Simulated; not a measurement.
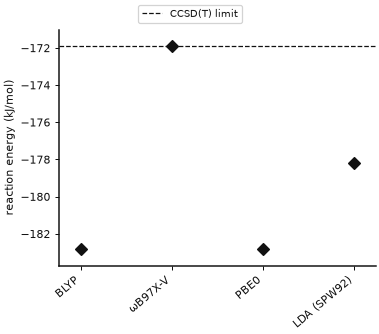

Electronic reaction energy of SiH₂ ([SiH2]) [singlet] + C₃H₇Br (CC(C)Br) → SiHBr ([SiH]Br) [singlet] + C₃H₈ (CCC) (SMILES in brackets) at several levels (functionals in def2-TZVPP unless a basis is named), isolated molecules at PBE0-D4 triple-zeta geometries, minima by their frequencies, no zero-point or thermal terms. The line is frozen-core CCSD(T) at the basis limit (MP2 extrapolated from triple and quadruple zeta, plus CCSD(T) less MP2 in a smaller set). No dispersion term is added to BLYP and PBE0. The limit lies 5.1 kJ/mol from CCSD(T)/def2-TZVPP, so the line itself is uncertain by a part of that.

> What range do the values span, the line included?

From −182.8 kJ/mol (PBE0) to −171.9 kJ/mol (ωB97X-V).

> Give the values.

| level | kJ/mol | less CCSD(T) limit |
| --- | --- | --- |
| BLYP | −182.8 | −10.9 |
| ωB97X-V | −171.9 | 0.0 |
| PBE0 | −182.8 | −10.9 |
| LDA (SPW92) | −178.2 | −6.3 |
| CCSD(T) limit | −171.9 | 0.0 |

Note: no scalar relativity up to krypton; outer-core shells are correlated without core-valence functions, which makes the correlated values less sure.
